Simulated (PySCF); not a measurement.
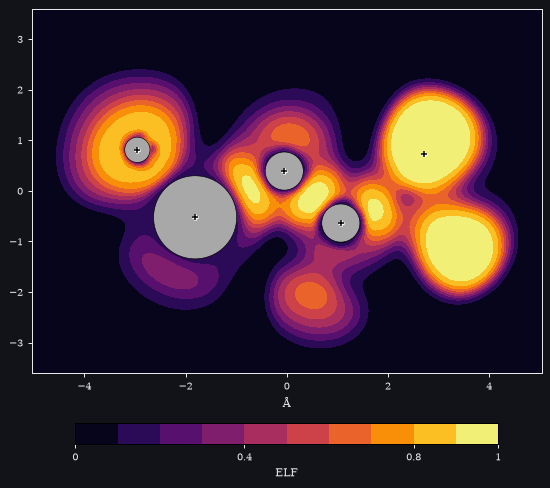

The electron localisation function on a plane through atoms (crosses mark nuclei in the plane; grey discs cover the cores).

These are results of PySCF 2.14.0, PBE0/def2-SVPD, SCF density, gas phase, not measurements.

Candidates:
A. C3H8F2Ge
B. C2H8F2Si2
C. C3H8ClFSi

Question: Which system is this?

Answer: Candidate A: C3H8F2Ge on the plane of atoms C4, Ge5 and F6, which holds C, Ge, F and H. C–C (1.52 Å): the ELF peaks at about 0.95 between the atoms (localised, covalent bonding). Ge–F (1.76 Å): the ELF peaks at about 0.80 in the valence shell of F, 0.5 Å from its nucleus, and is about 0.20 at the midpoint.

Timing: 3 timed runs behind this (TDDFT PBE0/def2-SVPD; inputs of 14 atoms) took 35 to 46 s of wall time each, on one thread of Arm Neoverse V2. The hosts were shared with other jobs, which can slow a run.
